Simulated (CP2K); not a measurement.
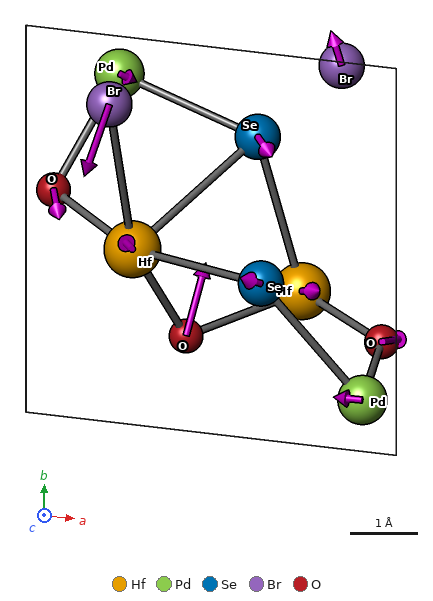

This is a relaxation of crystalline Hf$_{2}$Pd$_{2}$Se$_{2}$Br$_{2}$O$_{3}$ (a generated structure, set up in P1). The starting structure is drawn; purple arrows show the displacements (the part carried along by the change of the cell is left out), magnified 20 times.

The picture is a ball-and-stick view of the cell of the calculation, seen along the c axis.

The run lets cell and atoms move.

Level of theory: Kohn-Sham DFT of a periodic cell, RPBE, GTH-PBE with UZH-DZVP basis in CP2K.

Input
```
&GLOBAL
  PROJECT hf2pd2se2br2o3_vcrelax
  RUN_TYPE CELL_OPT
  PRINT_LEVEL LOW
&END GLOBAL
&FORCE_EVAL
  METHOD QS
  STRESS_TENSOR ANALYTICAL
  &DFT
    BASIS_SET_FILE_NAME BASIS_MOLOPT_UZH
    POTENTIAL_FILE_NAME POTENTIAL_UZH
    &MGRID
      CUTOFF 600
      REL_CUTOFF 60
      NGRIDS 4
    &END MGRID
    &QS
      METHOD GPW
      EPS_DEFAULT 1.0E-9
      EXTRAPOLATION USE_PREV_P
    &END QS
    &KPOINTS
      SCHEME MONKHORST-PACK 4 4 3
      GAMMA_CENTERED T
    &END KPOINTS
    &SCF
      SCF_GUESS ATOMIC
      EPS_SCF 1.0E-6
      MAX_SCF 100
      ADDED_MOS 40
      CHOLESKY OFF
      EPS_EIGVAL 1.0E-7
      &DIAGONALIZATION ON
        ALGORITHM STANDARD
      &END DIAGONALIZATION
      &MIXING ON
        METHOD BROYDEN_MIXING
        ALPHA 0.4
        BETA 1.5
        NBUFFER 8
      &END MIXING
      &SMEAR ON
        METHOD FERMI_DIRAC
        ELECTRONIC_TEMPERATURE 580.23
      &END SMEAR
    &END SCF
    &XC
      &XC_FUNCTIONAL
        &GGA_X_RPBE
        &END GGA_X_RPBE
        &GGA_C_PBE
        &END GGA_C_PBE
      &END XC_FUNCTIONAL
    &END XC
    &PRINT
      &KPOINTS ON
      &END KPOINTS
      &MULLIKEN ON
        &EACH
          CELL_OPT 0
        &END EACH
        ADD_LAST NUMERIC
      &END MULLIKEN
      &MO ON
        ENERGIES T
        OCCUPATION_NUMBERS T
        &EACH
          QS_SCF 0
          CELL_OPT 0
        &END EACH
        ADD_LAST NUMERIC
      &END MO
    &END PRINT
  &END DFT
  &SUBSYS
    &CELL
      A 5.7606928452 0.0000000000 0.0000000000
      B -0.5224826828 5.8471901151 0.0000000000
      C -1.4884463787 -0.8866333670 6.6503693678
      PERIODIC XYZ
    &END CELL
    &COORD
      SCALED
      Hf  0.7454000000 0.3960200000 0.3498900000
      Hf  0.2876300000 0.4532200000 0.5940100000
      Pd  0.9085400000 0.1329400000 0.8484900000
      Pd  0.2524900000 0.9032300000 0.3587400000
      Se  0.6346900000 0.4035500000 0.9371600000
      Se  0.6259700000 0.7817400000 0.5302300000
      Br  0.8527300000 0.9908900000 0.1535500000
      Br  0.2252600000 0.8208400000 0.8622300000
      O   0.9604000000 0.2892500000 0.5902600000
      O   0.4323300000 0.2452400000 0.4086400000
      O   0.0745700000 0.5830800000 0.3668200000
    &END COORD
    &KIND Hf
      BASIS_SET DZVP-MOLOPT-PBE-GTH-q12
      POTENTIAL GTH-PBE-q12
    &END KIND
    &KIND Pd
      BASIS_SET DZVP-MOLOPT-PBE-GTH-q18
      POTENTIAL GTH-PBE-q18
    &END KIND
    &KIND Se
      BASIS_SET DZVP-MOLOPT-PBE-GTH-q6
      POTENTIAL GTH-PBE-q6
    &END KIND
    &KIND Br
      BASIS_SET DZVP-MOLOPT-PBE-GTH-q7
      POTENTIAL GTH-PBE-q7
    &END KIND
    &KIND O
      BASIS_SET DZVP-MOLOPT-PBE-GTH-q6
      POTENTIAL GTH-PBE-q6
    &END KIND
    &PRINT
      &ATOMIC_COORDINATES ON
      &END ATOMIC_COORDINATES
      &CELL ON
      &END CELL
    &END PRINT
  &END SUBSYS
  &PRINT
    &FORCES ON
    &END FORCES
    &STRESS_TENSOR ON
    &END STRESS_TENSOR
  &END PRINT
&END FORCE_EVAL
&MOTION
  &CELL_OPT
    OPTIMIZER BFGS
    MAX_ITER 40
    MAX_FORCE [eV*angstrom^-1] 0.02
    RMS_FORCE [eV*angstrom^-1] 0.02
    MAX_DR 1.0E-2
    RMS_DR 1.0E-2
    EXTERNAL_PRESSURE [bar] 0.0
    PRESSURE_TOLERANCE [bar] 300
    KEEP_SPACE_GROUP T
  &END CELL_OPT
  &PRINT
    &TRAJECTORY ON
    &END TRAJECTORY
    &CELL ON
    &END CELL
    &FORCES ON
    &END FORCES
    &STRESS ON
    &END STRESS
    &RESTART OFF
    &END RESTART
    &RESTART_HISTORY OFF
    &END RESTART_HISTORY
  &END PRINT
&END MOTION
```

Command:
```bash
OMP_NUM_THREADS=1 mpirun -n 6 cp2k.psmp -i hf2pd2se2br2o3_vcrelax.inp -o hf2pd2se2br2o3_vcrelax.out
```

### What happened in the run?

The largest moves relative to the cell, 0.059 Å, are those of Br and O atoms. By element the largest moves are Br 0.059 Å, O 0.059 Å, Se 0.033 Å, Hf 0.029 Å, Pd 0.024 Å. The drawn cell changes as follows: a 5.761 → 5.785 Å (+0.4 %), b 5.870 → 5.978 Å (+1.8 %), c 6.872 → 6.968 Å (+1.4 %), α 96.3° → 96.6°; the volume changes by +3.6 %. Some distances before and after: O–Pd 2.132 → 2.222 Å, Br–Pd 2.693 → 2.769 Å, O–Pd 2.071 → 2.132 Å, Hf–Se 2.803 → 2.857 Å. The space group stays P1 (No. 1). Over 21 geometry steps the energy falls by 8.8 meV per atom. Largest force component: 0.58 eV/Å at the start, 0.019 eV/Å at the end.

Time and hardware: the RPBE cell relaxation behind this (11 atoms in its input) needed 6.4 min of wall time on 6 MPI ranks of Arm Neoverse V1. The host was shared with other jobs.
